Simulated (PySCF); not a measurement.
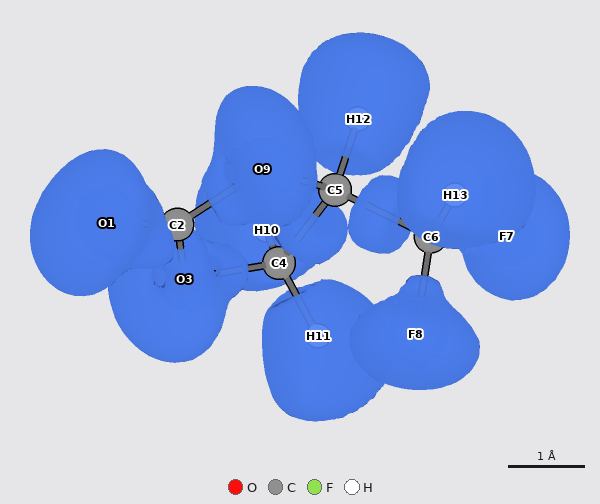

C$_{4}$H$_{4}$F$_{2}$O$_{3}$ (SMILES O=C1OC[C@H](C(F)F)O1). Isosurface of the electron localisation function at 0.75 (blue), seen from one side. Core shells and regions of very low density are left out.

Geometry: GFN2-xTB.

Computed with PBE0/pcSseg-1, SCF density, gas phase, non-relativistic (PySCF 2.14.0).

```xyz
13

O     2.6096    1.3672   -0.9477
C     1.7474    0.7198   -0.4672
O     1.7182   -0.6163   -0.4098
C     0.5507   -1.0731    0.2394
C    -0.2242    0.2258    0.5556
C    -1.5660    0.3331   -0.1905
F    -2.4831   -0.4463    0.4250
F    -1.4636   -0.1213   -1.4551
O     0.6420    1.2472    0.1243
H     0.8332   -1.6215    1.1417
H     0.0014   -1.7334   -0.4375
H    -0.4321    0.3518    1.6246
H    -1.9378    1.3674   -0.2206
```

Identify the bonds, lone pairs and shells in this picture.

Answer. The ELF exceeds this value in two regions between bonded C–C atoms (shared pairs), four regions around hydrogen nuclei, two regions on F in which the atom's valence shell and bonds are merged and three regions on O in which the atom's valence shell and bonds are merged. Along the contacts the grid gives the following. C–O (1.18 Å): the ELF peaks at about 0.85 between the atoms; a multiple bond. C–F (1.35 Å): the ELF peaks at about 0.85 between the atoms, as expected for a polar covalent bond.

Cost: the PBE0/pcSseg-1 NMR shielding run behind this (13 atoms in its input) took 28 s (wall time) on one thread of Intel Xeon Platinum 8488C, with a peak memory of 0.77 GiB. The host was shared with other jobs.
